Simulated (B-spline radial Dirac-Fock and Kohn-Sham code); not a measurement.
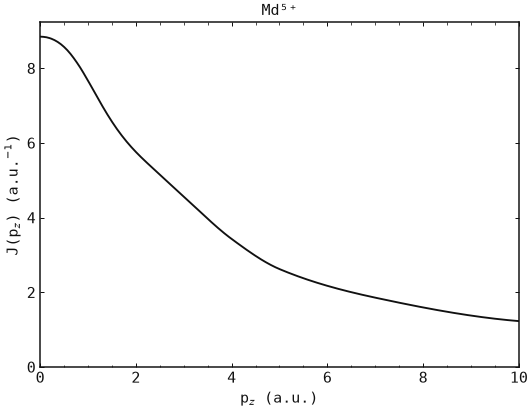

The total Compton profile J(pz). It refers to Md⁵⁺ in the configuration [Rn] 5f10. Method: the impulse approximation on the Dirac–Fock momentum density (average of configuration) (computed with a radial B-spline solver).

J(0) = 8.85 a.u.⁻¹; the profile falls to half at pz ≈ 3.1 a.u. and is 5.76 at 2 a.u. and 3.43 at 4 a.u. Its area over all pz is the number of electrons, 96.
